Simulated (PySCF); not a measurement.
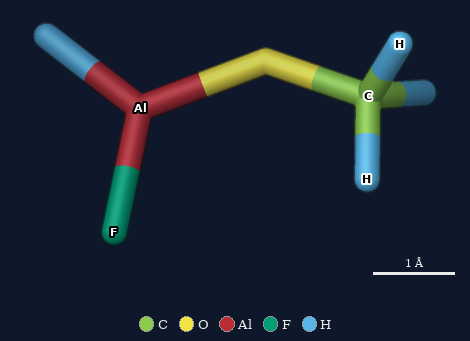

Figure 1. The structure (stick view, seen at a tilt). Sticks mark near contacts.

Energy and gradient calculation of CH₄AlFO

System: CH₄AlFO.
Method: HF/STO-3G, RHF (PySCF 2.14.0).

The geometry comes from this level: PBE0-D4/def2-TZVP.

Input file (run.py)
```python
# C[O][AlH][F]
from pyscf import gto, scf

system = gto.M(
    atom='''
C        0.299200       1.250100      -0.037400
O        0.135200       0.005600       0.579400
Al      -0.314700      -1.547000       0.158600
F       -0.714900      -1.892400      -1.403300
H        1.331100       1.593600       0.084600
H        0.072400       1.218300      -1.108800
H       -0.359600       1.988000       0.430700
H       -0.356500      -2.673300       1.240500
''',
    verbose=3,
    max_memory=1860,
    charge=0,
    spin=0,
    basis='sto-3g',
)

mf = scf.RHF(system)
mf.conv_tol = 1e-10
mf.kernel()
if not mf.converged:
    mf = mf.newton().run(mf.mo_coeff, mf.mo_occ)

e_tot = mf.e_tot
print(f'total energy: {e_tot:.8f} hartree')
grad = mf.nuc_grad_method().kernel()
mf.analyze()
```

Machine: 1 thread of Intel Xeon @ 2.50GHz (Skylake/Cascade Lake), 189 GiB of memory available, shared host.

Command:
```bash
OMP_NUM_THREADS=1 python run.py
```

Log
```
converged SCF energy = -450.694260514558
total energy: -450.69426051 hartree
--------------- RHF gradients ---------------
         x                y                z
0 C     0.0052727085     0.0166610626     0.0067664181
1 O     0.0037497421     0.0295282575    -0.0153923028
2 Al     0.0033814654     0.0134662592     0.0013430736
3 F    -0.0081901971    -0.0099133142    -0.0287732478
4 H    -0.0017827577    -0.0042688591     0.0022254025
5 H    -0.0008572982    -0.0066322356     0.0034084502
6 H     0.0004985592    -0.0048222588     0.0017444451
7 H    -0.0020722222    -0.0340189116     0.0286777611
----------------------------------------------
**** MO energy ****
MO #1   energy= -57.8158097792467  occ= 2
MO #2   energy= -25.7555609086578  occ= 2
MO #3   energy= -20.1262379793252  occ= 2
MO #4   energy= -11.0758280168129  occ= 2
MO #5   energy= -4.74722806716655  occ= 2
MO #6   energy= -2.97661432853915  occ= 2
MO #7   energy= -2.97648251466812  occ= 2
MO #8   energy= -2.97531230295735  occ= 2
MO #9   energy= -1.3712765252475   occ= 2
MO #10  energy= -1.21019813995051  occ= 2
MO #11  energy= -0.852715681368228 occ= 2
MO #12  energy= -0.566943810972734 occ= 2
MO #13  energy= -0.554399496040186 occ= 2
MO #14  energy= -0.525143343673573 occ= 2
MO #15  energy= -0.450955809500308 occ= 2
MO #16  energy= -0.411873770895647 occ= 2
MO #17  energy= -0.395377609056785 occ= 2
MO #18  energy= -0.356378976729646 occ= 2
MO #19  energy= -0.306642389991511 occ= 2
MO #20  energy= -0.303062027287352 occ= 2
MO #21  energy= 0.362574931347805  occ= 0
MO #22  energy= 0.410607731999237  occ= 0
MO #23  energy= 0.615245608647088  occ= 0
MO #24  energy= 0.686662971087943  occ= 0
MO #25  energy= 0.713758410702842  occ= 0
MO #26  energy= 0.722941781513689  occ= 0
MO #27  energy= 0.758386230112304  occ= 0
MO #28  energy= 0.850879936625482  occ= 0
 ** Mulliken atomic charges  **
charge of    0C =      0.00149
charge of    1O =     -0.37432
charge of    2Al =      0.84958
charge of    3F =     -0.30941
charge of    4H =      0.02040
charge of    5H =      0.01179
charge of    6H =      0.02037
charge of    7H =     -0.21990
Dipole moment(X, Y, Z, Debye):  0.02646,  0.05311,  0.08254
```

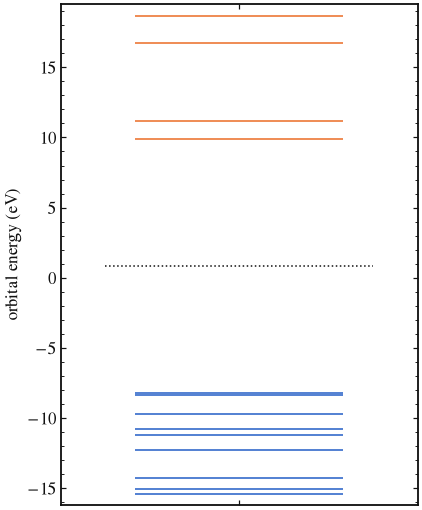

Figure 2. Orbital energies near the frontier; the dotted line parts filled from empty levels, and levels within 0.02 eV of each other stand side by side. Highest filled −8.25 eV, lowest empty 9.87 eV, 18.12 eV apart.

Results in brief

| quantity | value |
| --- | --- |
| outcome | converged |
| total energy | −450.694261 hartree |
| basis functions | 28 |
| largest force | 2.290 eV/Å |
| HOMO | −8.25 eV |
| LUMO | 9.87 eV |
| dipole moment | 0.10 D |
| wall time | 3.3 s |
| peak memory | 0.12 GiB |
